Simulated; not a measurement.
CBrSi₂ (charge −1)

```xyz
4

C    -1.3388   -1.4169   -0.7608
Br    2.1997   -2.1212   -1.7425
Si    0.1134   -0.6138   -0.2699
Si   -0.7200   -2.6321   -1.8262
```

Geometry: PBE0-D3(BJ)/def2-SVPD.

Computed with isolated molecule in a Gaussian basis; Kohn-Sham density functional theory, functional PBE0.

Q: What will maps of the electron density and electron localisation function show?

A: Si4···Br2 (2.97 Å): the density falls to about 0.19 e/Å³ on the way; the ELF peaks at about 0.80 in the valence shell of Br, 1.0 Å from its nucleus, and is about 0.40 at the midpoint.
C–Si (1.73 Å): the density is about 1.1 e/Å³ at the midpoint; the ELF peaks at about 0.85 between the atoms: localised, covalent bonding.

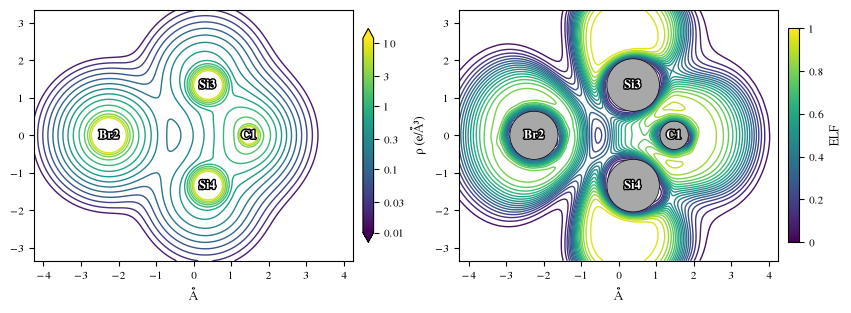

Computed electron density and electron localisation function on the molecular plane, in this order. Grey discs cover the atomic cores in the ELF map. 

Timing: the run behind this (4 atoms in its input) needed 14 s (wall time) on one thread of Arm Neoverse V2. The host was shared, so the time is rough. The program was a development build.
